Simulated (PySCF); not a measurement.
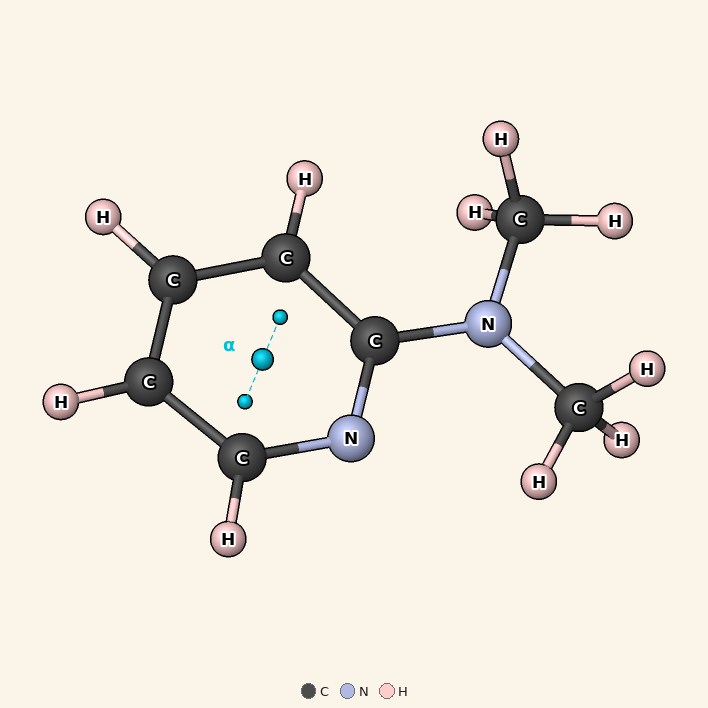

The small points mark where nucleus-independent chemical shifts (NICS) were computed: at the centre of each lettered ring and 1 Å above and below it. The computed structure is the end point of a PBE0-D3(BJ)/def2-SVP optimisation. No frequency run is at hand to confirm it as a minimum. Properties computed with GIAO ωB97X-D/pcSseg-1 NMR shielding, non-relativistic, IEF-PCM chloroform (PySCF 2.14.0).

Give NICS(0), NICS(1) and the out-of-plane component NICS(1)zz for each ring (means of the two sides).

```json
{"ring": "α", "members": "C5N", "NICS(0)": "−6.0", "NICS(1)": "−9.4", "NICS(1)zz": "−22.4"}
```

Values in ppm.

**What do the values say about the ring currents?**

Ring α: diatropic, as in an aromatic ring. NICS is one index among several.

Time and hardware: the wB97X-D/pcSseg-1 NMR shielding run behind this (19 atoms in its input) took 53 s on one thread of Intel Xeon at 2.6 GHz, with a peak memory of 1.1 GiB. The host was shared, so the time is rough.
